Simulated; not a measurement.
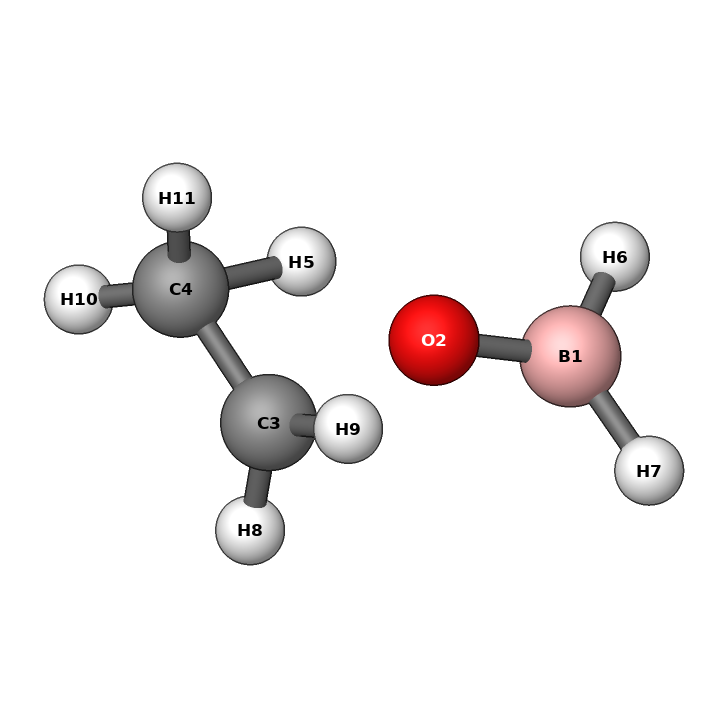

The questions are on Mulliken charges. The computed structure is the end point of a PBE0-D4/def2-TZVP saddle-point search. Level of theory: RKS PBE0-D4/def2-TZVP.

Question: Which atom carries the highest charge (most positive or least negative)?

Answer: H5 (0.31 e).

Question: And the lowest?

Answer: O2 (−0.49 e).

List the Mulliken charges.

```
atom  value (e)
  B1       0.12
  O2      −0.49
  C3      −0.05
  C4      −0.45
  H5       0.31
  H6      −0.02
  H7      −0.03
  H8       0.16
  H9       0.16
 H10       0.14
 H11       0.14
```

Mulliken values depend strongly on the basis set and can even reverse the polarity of a bond.

Run time: the PBE0-D4/def2-TZVP vibrational analysis behind this (11 atoms in its input) took 83 s (wall time) on 4 threads (processor not recorded). The program was a development build.
